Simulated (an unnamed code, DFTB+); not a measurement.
Ligand exchange: C5H12 + H2S → C4H10S + CH4

Gas-phase species: C5H12 (isopentane) `CCC(C)C`, singlet; H2S (hydrogen sulfide) `S`, singlet; C4H10S (isobutyl mercaptan) `CC(C)CS`, singlet; CH4 (methane) `C`, singlet. The partners trade CH3 for SH: C–CH3 and H–SH bonds give way to C–SH and H–CH3.

Shapes, held fixed at every level: PBE0-D4/def2-TZVP. Flexible molecules stand in one conformer, not always the lowest. Programs: unnamed code, DFTB+ 25.1. Electronic energies: no zero-point or thermal term.

```json
{"level": "DFTB1", "kind": "semi-empirical", "ΔE (kJ/mol)": "-26.8", "less CCSD(T)/CBS estimate": "-28.1"}
{"level": "HF/def2-TZVPP", "kind": "Hartree–Fock", "ΔE (kJ/mol)": "+5.8", "less CCSD(T)/CBS estimate": "+4.5"}
{"level": "r2SCAN-D4/def2-TZVPP", "kind": "meta-GGA", "ΔE (kJ/mol)": "-1.1", "less CCSD(T)/CBS estimate": "-2.4"}
{"level": "B3LYP/6-31G* (Cartesian functions)", "kind": "global hybrid", "ΔE (kJ/mol)": "-4.2", "less CCSD(T)/CBS estimate": "-5.5"}
{"level": "PBE0-D4/def2-TZVPP", "kind": "global hybrid", "ΔE (kJ/mol)": "+0.2", "less CCSD(T)/CBS estimate": "-1.1"}
{"level": "wB97X-V/def2-TZVPP", "kind": "range-separated hybrid", "ΔE (kJ/mol)": "+1.8", "less CCSD(T)/CBS estimate": "+0.5"}
{"level": "MP2/def2-TZVPP", "kind": "perturbation theory", "ΔE (kJ/mol)": "-0.1", "less CCSD(T)/CBS estimate": "-1.4"}
{"level": "CCSD/def2-TZVPP", "kind": "coupled cluster or CI", "ΔE (kJ/mol)": "+5.8", "less CCSD(T)/CBS estimate": "+4.5"}
{"level": "CCSD(T)/CBS estimate", "kind": "coupled cluster or CI", "ΔE (kJ/mol)": "+1.3", "less CCSD(T)/CBS estimate": "0.0"}
```

The highest level, CCSD(T)/CBS estimate, gives ΔE = +1.3 kJ/mol; the levels span -26.8 to +5.8. That is about zero within the method's error. They disagree on the sign: 5 of 9 are positive. The column of differences is taken from that level and isn't an error. No measured value is set beside it here. The CBS estimate extrapolates MP2 from def2-TZVPP and def2-QZVPP and adds CCSD(T) − MP2 in the triple-zeta set, cores frozen.

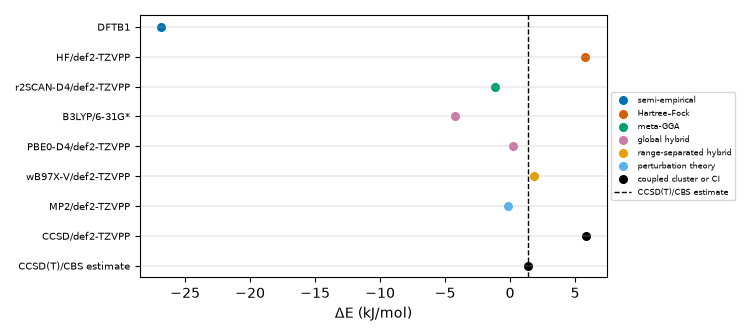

The values of the table, level by level.

Cost: MP2/def2-QZVPP single point in the unnamed code (2 runs, 15 to 17 atoms), 24 to 44 s each on 2 to 4 threads, plus one NVIDIA H100 GPU for one of the runs. The times give a sense of scale. Some hosts and some GPUs were shared, and the unnamed code was a development build.
